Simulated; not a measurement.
**Geometry relaxation, with input and output: Se**

System: Se (Im-3m, 1 atom in the cell).
Method: DFT, PBE, PAW with the program's default frozen-core files, scalar-relativistic, no spin polarisation.

The structure was built on a prototype by a generator; it need not be a known phase. It belongs to a series of runs on one base structure; here: cell relaxed at zero pressure. Figures and captions count atoms from 1; the log counts them from 0 in places.

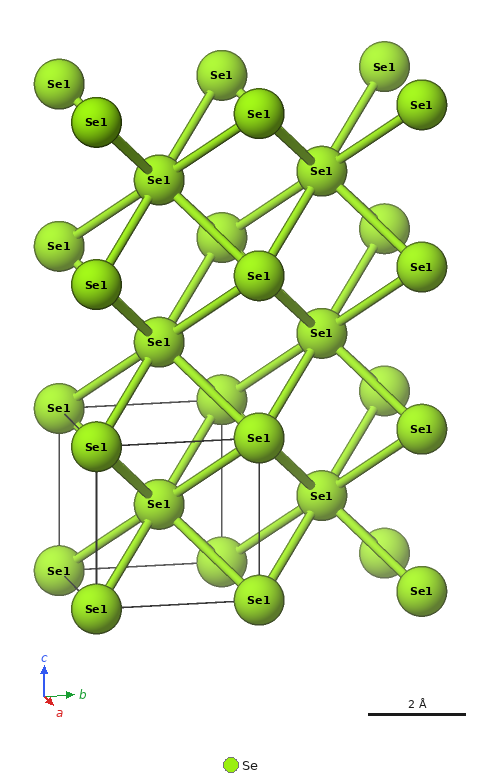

Figure 1. The starting structure (ball-and-stick view of the cell 2 times as large as that of the calculation, set on its symmetry axes, repeated 1 × 2 × 3, seen slightly off an axis; atoms are numbered from 1 in the order of the input). Near neighbours in the crystal (not all of them lie inside the picture): Se has 8 Se at 3.01 Å.

## The input
```yaml
crystal:
  lattice:
    - [-1.7380133224, 1.7380133224, 1.7380133224]
    - [1.7380133224, -1.7380133224, 1.7380133224]
    - [1.7380133224, 1.7380133224, -1.7380133224]
  atoms:
    - { symbol: Se, position: [0.0, 0.0, 0.0] }
kpoints:
  mp_grid: { grid: [17, 17, 17] }
scf:
  occupations: { method: fermi_dirac, width: 0.1 }
hamiltonian:
  xc: pbe
  pseudopotentials: { kind: paw }
output:
  forces: true
  stress: true
  write_density: true
  write_potential: true
  elf: true
  volumetric_format: npy
relax:
  f_tol: 0.005
  max_steps: 40
  cell: {}
```

Command:
```bash
dft run input.yaml --threads 1 --pin off --max-ram 3584MiB --backend cpu --events-out ev --progress --plain --runs-dir out
```

## Output
```
Engine: dft, x86_64-unknown-linux-gnu
Pseudopotentials: kind: paw
Pseudopotential: Se, paw, valence charge 16, recommended cutoff 420 eV (normal), Se.paw
Functional definition: PBE
  parameter kappa = 0.804
  parameter beta = 0.06672455060314922
  exchange = pbe_x(kappa = kappa, mu = beta*pi^2/3)
  correlation = pbe_c(beta = beta)
Crystal: 1 atoms, lattice volume = 21.000 Å³
Basis set: ecut = 420 eV, 381 PW (Γ), exchange–correlation on 48×48×48 points (8 copies of the dense FFT grid, shifted against one another)
Bands: 12, of which v1, the nominal top of the filled ones, is band 8 counted from 1 (7 counted from 0)
Symmetry: 48 space group operations
Space group: Im-3m (ITA 229), of the structure as read, at distance tolerance 2.8e-5 Å
k-points: 165 of 4913
Non-local potential: Se, projectors of the file, l = 0: 2, l = 1: 2, l = 2: 3, l = 3: 1
PAW form: soft (Blöchl's): semilocal exchange-correlation on the pseudo side does not see the compensation charge
PAW one-centre angular grid: Se, 590 points (default); XC on 64 Gauss nodes
Initial density: superposition of atomic densities (neutral atoms: chi_scale 0, normalization atom), corrected by the library's trained network
Initial wavefunctions: pseudopotential atomic-orbital guess
Functional: x = pbe(κ = 0.804, μ = 0.2195149727645171), c = pbe(β = 0.06672455060314922)
SCF iter   1: F=—  HF=-5468.496990 eV  |F-HF|=—  |Δ(HF+E_count)|=         —  Δρ=1.20e-3  dr2=1.18e-4  ethr=1.77e-3  ⟨swp⟩=5.1  Hψ=11766  notcnv=0
preconditioner: auto → Kerker (q_TF=auto, 2.607 Å⁻¹)  [metal: Δε(μ)=0.023 eV  Ē_g=14.774 eV  σ=0.100 eV  W_gap=0.06  n_scr=12 (ndim 8)  ℏωp=19.8 eV  f_vac=0.000  D(μ)=0.87/eV (n_scr^D=12)]
SCF iter   2: F=—  HF=-5468.497177 eV  |F-HF|=—  |Δ(HF+E_count)|=   1.86e-4  Δρ=6.57e-4  dr2=2.32e-5  ethr=7.36e-7  ⟨swp⟩=2.3  Hψ=4598  notcnv=0
SCF iter   3: F=—  HF=-5468.497274 eV  |F-HF|=—  |Δ(HF+E_count)|=   9.75e-5  Δρ=2.41e-4  dr2=4.78e-6  ethr=1.45e-7  ⟨swp⟩=2.0  Hψ=3313  notcnv=0
SCF iter   4: F=—  HF=-5468.497283 eV  |F-HF|=—  |Δ(HF+E_count)|=   9.30e-6  Δρ=6.90e-5  dr2=6.01e-7  ethr=2.99e-8  ⟨swp⟩=2.5  Hψ=3225  notcnv=0
iter 5 did not close the SCF: its close was put off for the readings that it lacked (scf_convergence_deferred on its scf_iter line)
SCF iter   5: F=-5468.497283 eV  HF=-5468.497284 eV  |F-HF|=4.04e-8  |Δ(HF+E_count)|=   1.57e-7  Δρ=1.82e-5  dr2=5.99e-8  ethr=3.75e-9  ⟨swp⟩=2.0  Hψ=3265  notcnv=0
SCF iter   6: F=-5468.497283 eV  HF=-5468.497283 eV  |F-HF|=9.45e-9  |Δ(HF+E_count)|=   1.01e-8  Δρ=6.45e-6  dr2=1.05e-8  ethr=3.75e-10  ⟨swp⟩=4.4  Hψ=10153  notcnv=0
SCF 1 converged in 6 iterations: F = -5468.497283 eV  dr2 = 1.05e-8
  greatest PAW one-centre occupation: 1.000 electrons in one spin orbital (limit 2), on the Se atom at site 0 (counted from 0), in its partial waves of l = 2
relax step   1: F+E_penalty+E_count = -5468.49728349 eV  Δ(F+E_penalty+E_count) = +0.000e0 eV  max|allowed force component| = 0.000e0 eV/Å  Δτ_max = 0.0000 Å  P = -1.993 GPa  Ω = 21.000 Å³  (6 SCF iters, dr2 threshold 1.00e-7 eV, accepted)
Crystal: 1 atoms, lattice volume = 20.165 Å³
Initial density: handed on by an earlier stage of this run
Initial wavefunctions: those handed on with the density
iter 1 solved again at ethr=6.03e-7 eV; its pass at ethr=3.10e-3 eV (dr2=9.65e-5 eV) is discarded
SCF iter   1: F=—  HF=-5468.500791 eV  |F-HF|=—  |Δ(HF+E_count)|=         —  Δρ=6.93e-4  dr2=9.54e-5  ethr=6.03e-7  ⟨swp⟩=2.0  Hψ=14798  notcnv=0
preconditioner: auto → Kerker (q_TF=auto, 2.625 Å⁻¹)  [metal: Δε(μ)=0.009 eV  Ē_g=15.033 eV  σ=0.100 eV  W_gap=0.02  n_scr=12 (ndim 8)  ℏωp=20.3 eV  f_vac=0.000  D(μ)=0.82/eV (n_scr^D=12)]
SCF iter   2: F=—  HF=-5468.500787 eV  |F-HF|=—  |Δ(HF+E_count)|=   4.35e-6  Δρ=4.51e-4  dr2=4.12e-5  ethr=5.96e-7  ⟨swp⟩=2.0  Hψ=3289  notcnv=0
SCF iter   3: F=—  HF=-5468.500791 eV  |F-HF|=—  |Δ(HF+E_count)|=   4.00e-6  Δρ=1.66e-4  dr2=6.35e-6  ethr=2.57e-7  ⟨swp⟩=1.0  Hψ=1980  notcnv=0
SCF iter   4: F=—  HF=-5468.500790 eV  |F-HF|=—  |Δ(HF+E_count)|=   6.74e-7  Δρ=3.98e-5  dr2=1.70e-7  ethr=3.97e-8  ⟨swp⟩=2.8  Hψ=3302  notcnv=0
SCF iter   5: F=-5468.500791 eV  HF=-5468.500791 eV  |F-HF|=2.51e-9  |Δ(HF+E_count)|=   2.10e-7  Δρ=3.48e-6  dr2=1.11e-9  ethr=6.25e-10  ⟨swp⟩=7.0  Hψ=10254  notcnv=0
SCF 2 converged in 5 iterations: F = -5468.500791 eV  dr2 = 1.11e-9
  Residual-converged pass: ⟨swp⟩=1.0  Hψ=2640  notcnv=0  max |occ|·‖R‖ = 7.1e-9 eV (tolerance 1.0e-8 eV)  dr2=1.11e-9  dr2_onsite=4.89e-10  max |Δocc| = 2.4e-11
relax step   2: F+E_penalty+E_count = -5468.50079066 eV  Δ(F+E_penalty+E_count) = -3.507e-3 eV  max|allowed force component| = 0.000e0 eV/Å  Δτ_max = 0.0000 Å  P = +0.775 GPa  Ω = 20.165 Å³  energy of the carried Pulay correction = +5.369e-5 eV  (5 SCF iters, dr2 threshold 1.00e-7 eV, accepted)
Crystal: 1 atoms, lattice volume = 20.392 Å³
iter 1 solved again at ethr=5.21e-8 eV; its pass at ethr=3.10e-3 eV (dr2=8.34e-6 eV) is discarded
SCF iter   1: F=—  HF=-5468.501289 eV  |F-HF|=—  |Δ(HF+E_count)|=         —  Δρ=1.96e-4  dr2=7.72e-6  ethr=5.21e-8  ⟨swp⟩=2.6  Hψ=14770  notcnv=0
preconditioner: auto → Kerker (q_TF=auto, 2.620 Å⁻¹)  [metal: Δε(μ)=0.005 eV  Ē_g=14.958 eV  σ=0.100 eV  W_gap=0.01  n_scr=12 (ndim 8)  ℏωp=20.1 eV  f_vac=0.000  D(μ)=0.83/eV (n_scr^D=12)]
SCF iter   2: F=—  HF=-5468.501288 eV  |F-HF|=—  |Δ(HF+E_count)|=   3.55e-7  Δρ=1.28e-4  dr2=3.35e-6  ethr=4.83e-8  ⟨swp⟩=2.0  Hψ=3289  notcnv=0
SCF iter   3: F=—  HF=-5468.501289 eV  |F-HF|=—  |Δ(HF+E_count)|=   3.37e-7  Δρ=4.60e-5  dr2=4.97e-7  ethr=2.09e-8  ⟨swp⟩=1.0  Hψ=1980  notcnv=0
SCF iter   4: F=-5468.501289 eV  HF=-5468.501289 eV  |F-HF|=1.55e-8  |Δ(HF+E_count)|=   4.84e-8  Δρ=1.13e-5  dr2=1.37e-8  ethr=6.25e-10  ⟨swp⟩=4.9  Hψ=10878  notcnv=0
SCF 3 converged in 4 iterations: F = -5468.501289 eV  dr2 = 1.37e-8
relax step   3: F+E_penalty+E_count = -5468.50128858 eV  Δ(F+E_penalty+E_count) = -4.979e-4 eV  max|allowed force component| = 0.000e0 eV/Å  Δτ_max = 0.0000 Å  P = -0.043 GPa  Ω = 20.392 Å³  energy of the carried Pulay correction = +3.873e-5 eV  (4 SCF iters, dr2 threshold 1.00e-7 eV, accepted)
Basis set: ecut = 420 eV, 381 PW (Γ), exchange–correlation on 40×40×40 points (8 copies of the dense FFT grid, shifted against one another)
Initial wavefunctions: pseudopotential atomic-orbital guess (no wavefunctions were taken with the density)
iter 1 solved again at ethr=7.54e-8 eV; its pass at ethr=3.10e-3 eV (dr2=1.21e-5 eV) is discarded
SCF iter   1: F=—  HF=-5468.501254 eV  |F-HF|=—  |Δ(HF+E_count)|=         —  Δρ=1.74e-5  dr2=2.18e-8  ethr=7.54e-8  ⟨swp⟩=2.4  Hψ=16418  notcnv=0
preconditioner: auto → Kerker (q_TF=auto, 2.620 Å⁻¹)  [metal: Δε(μ)=0.005 eV  Ē_g=14.959 eV  σ=0.100 eV  W_gap=0.01  n_scr=12 (ndim 8)  ℏωp=20.1 eV  f_vac=0.000  D(μ)=0.83/eV (n_scr^D=12)]
SCF iter   2: F=—  HF=-5468.501248 eV  |F-HF|=—  |Δ(HF+E_count)|=   6.15e-6  Δρ=1.14e-5  dr2=1.43e-8  ethr=1.36e-10  ⟨swp⟩=2.0  Hψ=3315  notcnv=0
SCF iter   3: F=—  HF=-5468.501248 eV  |F-HF|=—  |Δ(HF+E_count)|=   8.62e-9  Δρ=5.42e-6  dr2=4.19e-9  ethr=8.95e-11  ⟨swp⟩=1.8  Hψ=2406  notcnv=0
SCF iter   4: F=—  HF=-5468.501248 eV  |F-HF|=—  |Δ(HF+E_count)|=   1.57e-9  Δρ=8.01e-7  dr2=9.92e-11  ethr=2.62e-11  ⟨swp⟩=2.1  Hψ=2629  notcnv=0
SCF iter   5: F=-5468.501248 eV  HF=-5468.501248 eV  |F-HF|=0.00e0  |Δ(HF+E_count)|=  6.55e-11  Δρ=1.14e-7  dr2=1.37e-12  ethr=1.00e-12  ⟨swp⟩=3.7  Hψ=8562  notcnv=0
SCF 4 converged in 5 iterations: F = -5468.501248 eV  dr2 = 1.37e-12
relax step   4: F+E_penalty+E_count = -5468.50124798 eV  Δ(F+E_penalty+E_count) = +4.060e-5 eV  max|allowed force component| = 0.000e0 eV/Å  Δτ_max = 0.0000 Å  P = -0.041 GPa  Ω = 20.392 Å³  stress off target by 4.13e-2 GPa  SCF on the basis re-selected at this cell (its energy is not comparable with the rows above)  (5 SCF iters)
```

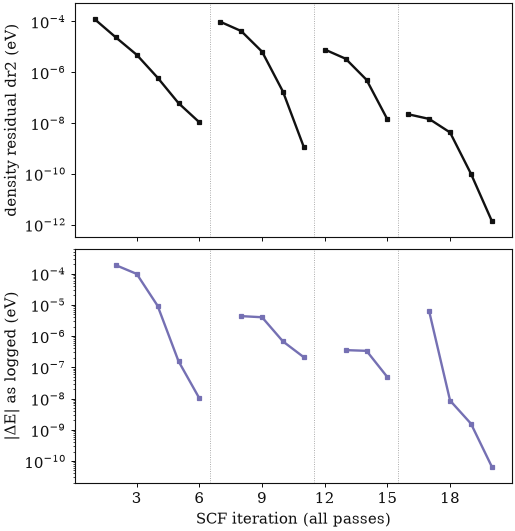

Figure 2. Convergence of the self-consistent field: density residual dr2 and size of the energy change against the SCF iteration. The dotted lines part the SCF passes of the relaxation: geometry steps, rejected trials and re-solves on a re-selected basis. The passes take 6, 5, 4 and 5 iterations.

```
basis re-selected at this cell: Δ(F+E_penalty+E_count) = +4.060e-5 eV, ΔP = +0.001 GPa vs the last step (what re-selecting the basis moved, of the pressure what is left beyond the Pulay correction that the steps carried, after the strain that the cell walked since its last selection, with what the two solves' SCF thresholds leave and, on support functions, any second-order correction that the steps lacked; it is no measure of the basis error at this ecutwfc). The dense FFT grid was sized anew with the basis: this SCF ran on 20×20×20 points, the steps before it on 24×24×24, so part of this shift can come from that change (see relax.cell in the input reference). This SCF's stress stands 4.13e-2 GPa from its target on what of the cell is left free (relax.cell.stress_tol is 5.00e-2 GPa) and its largest allowed force component is 0.00e0 eV/Å (relax.f_tol is 5.00e-3 eV/Å): within both
SCF converged after 5 iterations
Free energy (F): -5468.501248 eV
Harris-Foulkes:  -5468.501248 eV  (|F-HF|=0.00e0)
Internal energy: -5468.474426 eV  (E = F + TS)
E sigma→0 (E₀):  -5468.487837 eV
Entropy (-TS):   -0.026822 eV (-26.822 meV/atom)
Fermi energy:    11.149079 eV
--- Per-component energies (eV) ---
  E_band       = -344.693213
  E_kinetic    = 116.530122
  E_local      = -2066.412763  (includes V_loc(G=0)·N_el)
  E_nonlocal   = -593.941007
  E_hartree    = 1039.808912
  E_xc         = -103.386973
  E_vxc        = -97.136729  (∫ρ·V_xc dr)
  E_paw        = -1912.396158  (= ΣΔE_a)
  E_vpaw       = 216.649946  (= ΣTr[D̂ρ^β])
  E_aug_tail   = -0.000590  (compensation charges beyond the density's cutoff)
  E_ewald      = -1948.675968
  E_smearing   = -0.026822  (= −TS)
  E_closure    = 0.000000  (closes the sum)
  Σ components = -5468.501248   (vs F -5468.501248, Δ=0.00e0)
--- Forces (eV/Å), atoms counted from 1 ---
  atom   1  Se     0.00000000    -0.00000000     0.00000000
  max |Σ_I F_I| component: 4.68e-31 eV/Å
--- Stress (GPa, compression-positive) ---
       -0.041296      -0.000000      -0.000000
       -0.000000      -0.041296       0.000000
       -0.000000       0.000000      -0.041296
  P = ⅓ Tr σ = -0.0413 GPa (-0.413 kbar)
--- Band table (eV; the first three rows and the last of 165) ---
  k-point 0: bands = ["-37.3172", "-37.3172", "-37.3172", "-37.3097", "-37.3097", "-4.9839", "14.0512", "14.0512", "14.0512", "22.2024", "23.6019", "23.6019"]
  k-point 1: bands = ["-37.3173", "-37.3170", "-37.3167", "-37.3098", "-37.3097", "-4.9115", "13.5855", "13.8989", "14.0246", "22.4842", "23.2734", "23.5101"]
  k-point 2: bands = ["-37.3175", "-37.3164", "-37.3151", "-37.3101", "-37.3098", "-4.6961", "12.4239", "13.5008", "13.9474", "22.1504", "22.5542", "24.0275"]
  k-point 164: bands = ["-37.3181", "-37.3180", "-37.3024", "-37.3024", "-37.3024", "0.6808", "7.8416", "7.9369", "7.9369", "15.2758", "15.4680", "32.7629"]
--- Relaxed structure (3 steps of the walk, 3 accepted, 1 SCFs on fresh bases) ---
  F+E_penalty+E_count = -5468.50124798 eV   max|allowed force component| = 0.000e0 eV/Å   (the final SCF, on the basis selected at the relaxed cell)
  cell:  # Å, volume = 20.3923 Å³
    - [-1.7210839718374118, 1.7210839718374118, 1.7210839718374118]
    - [1.7210839718374118, -1.7210839718374118, 1.7210839718374118]
    - [1.7210839718374118, 1.7210839718374118, -1.7210839718374118]
  atoms:
    - { symbol: Se, position: [0.0, 0.0, 0.0] }
```

## File rho_z.tsv
```
# z_ang	rho[e/angstrom^3]
# format = dft-planar-average/11
# lattice	-1.721083972	1.721083972	1.721083972
# lattice	1.721083972	-1.721083972	1.721083972
# lattice	1.721083972	1.721083972	-1.721083972
# sites	1
# site	34	0.000000000	0.000000000	0.000000000
0.000000	2.323211e0
0.149050	2.087555e0
0.298100	1.546696e0
0.447151	1.006022e0
0.596201	6.313342e-1
0.745251	4.172938e-1
0.894301	3.021971e-1
1.043352	2.382571e-1
1.192402	1.982063e-1
1.341452	1.739214e-1
1.490502	1.660215e-1
1.639553	1.739214e-1
1.788603	1.982063e-1
1.937653	2.382571e-1
2.086703	3.021971e-1
2.235754	4.172938e-1
2.384804	6.313342e-1
2.533854	1.006022e0
2.682904	1.546696e0
2.831955	2.087555e0
```

## File v_z.tsv
```
# z_ang	v_es[eV]	v_tot[eV]
# format = dft-planar-average/11
# xc	pbe
# density_cutoff_ev	1680
# datasets	Se=:simpson_from_first_knot:soft
# lattice	-1.721083972	1.721083972	1.721083972
# lattice	1.721083972	-1.721083972	1.721083972
# lattice	1.721083972	1.721083972	-1.721083972
# sites	1
# site	34	0.000000000	0.000000000	0.000000000
0.000000	4.969777e0	-7.891195e0
0.149050	5.022558e0	-7.720636e0
0.298100	5.194037e0	-7.209555e0
0.447151	5.523542e0	-6.367108e0
0.596201	6.095198e0	-5.189815e0
0.745251	7.060654e0	-3.615917e0
0.894301	8.518305e0	-1.586645e0
1.043352	1.025526e1	6.896871e-1
1.192402	1.172166e1	2.614436e0
1.341452	1.252887e1	3.720823e0
1.490502	1.275790e1	4.052381e0
1.639553	1.252887e1	3.720823e0
1.788603	1.172166e1	2.614436e0
1.937653	1.025526e1	6.896871e-1
2.086703	8.518305e0	-1.586645e0
2.235754	7.060654e0	-3.615917e0
2.384804	6.095198e0	-5.189815e0
2.533854	5.523542e0	-6.367108e0
2.682904	5.194037e0	-7.209555e0
2.831955	5.022558e0	-7.720636e0
```

## Trajectory as extended XYZ (Å, eV, eV/Å), 4 frames, from step=1 to step=4
```
1
Lattice="-1.7380 1.7380 1.7380 1.7380 -1.7380 1.7380 1.7380 1.7380 -1.7380" Properties=species:S:1:pos:R:3:forces:R:3 step=1 energy=-5468.49728 pressure_GPa=-1.99
Se    0.0000    0.0000    0.0000    0.0000   0.0000   0.0000
1
Lattice="-1.7147 1.7147 1.7147 1.7147 -1.7147 1.7147 1.7147 1.7147 -1.7147" Properties=species:S:1:pos:R:3:forces:R:3 step=2 energy=-5468.50079 pressure_GPa=0.78
Se    0.0000    0.0000    0.0000    0.0000   0.0000   0.0000
1
Lattice="-1.7211 1.7211 1.7211 1.7211 -1.7211 1.7211 1.7211 1.7211 -1.7211" Properties=species:S:1:pos:R:3:forces:R:3 step=3 energy=-5468.50129 pressure_GPa=-0.04
Se    0.0000    0.0000    0.0000    0.0000   0.0000   0.0000
1
Lattice="-1.7211 1.7211 1.7211 1.7211 -1.7211 1.7211 1.7211 1.7211 -1.7211" Properties=species:S:1:pos:R:3:forces:R:3 step=4 energy=-5468.50125 pressure_GPa=-0.04
Se    0.0000    0.0000    0.0000    0.0000   0.0000   0.0000
```

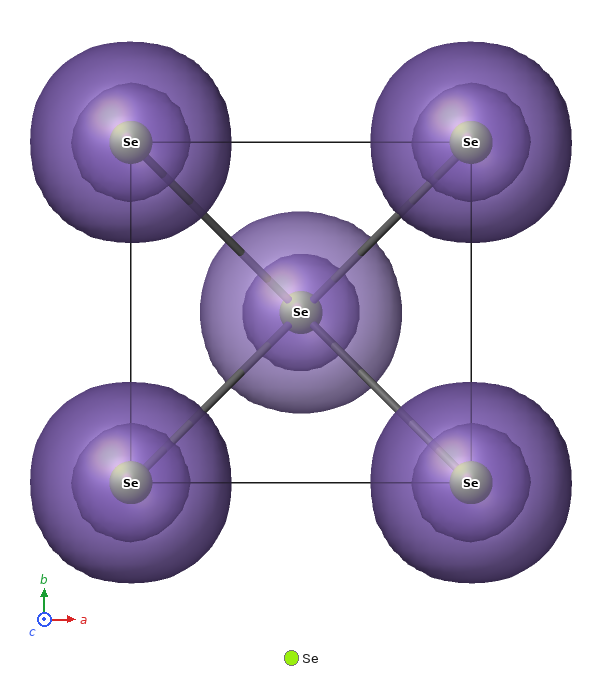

Figure 3. Isosurface of the electron localisation function at 0.7 (purple), seen along the c axis. Core shells and regions of very low density are left out. Sticks mark near contacts. The outline is the cell set on symmetry axes. Along the contacts the grid gives the following. Se–Se (2.98 Å): the ELF peaks at about 0.80 between the atoms. The fields are those of the smooth PAW valence density.

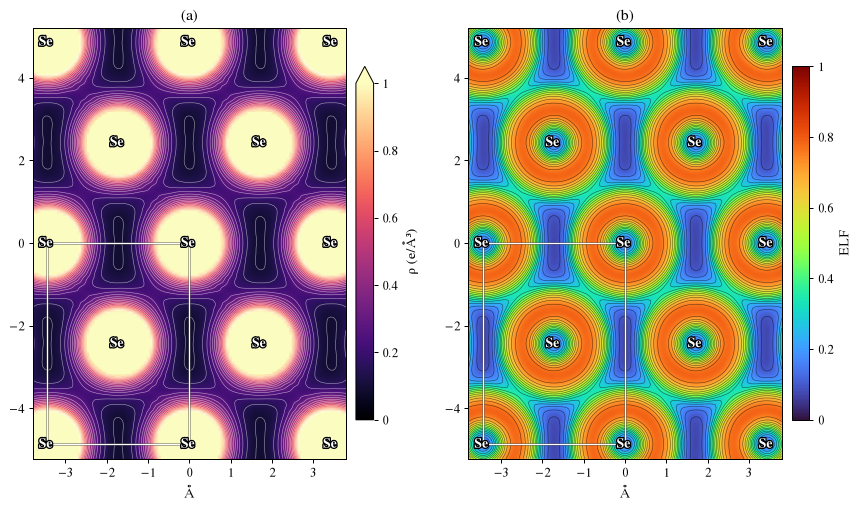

Figure 4. (a) valence charge density (pseudo); (b) electron localisation function on the (101̄) plane of the conventional cell. The section cuts through Se sites. Se–Se (2.98 Å): the density is about 0.22 e/Å³ at the midpoint; the ELF peaks at about 0.80 between the atoms. Away from the nuclei the density in this plane falls to 0.09 e/Å³ at its lowest.

## Summary

- outcome: converged
- space group (tolerance 0.01 Å): Im-3m (229)
- electrons treated: 16
- free energy: −5468.5012 eV
- Fermi energy: 11.149 eV
- pressure: −0.04 GPa
- final volume: 20.39 Å³
- largest force (length of the vector) at the end: under 0.001 eV/Å
- final cell: a = 2.981 Å, b = 2.981 Å, c = 2.981 Å, α = 109.47°, β = 109.47°, γ = 109.47°
- hardware: 1 thread of Intel Xeon (Sapphire Rapids), 64 GiB of memory available, shared host
- wall time: 8.8 s
- peak memory: 0.4 GiB
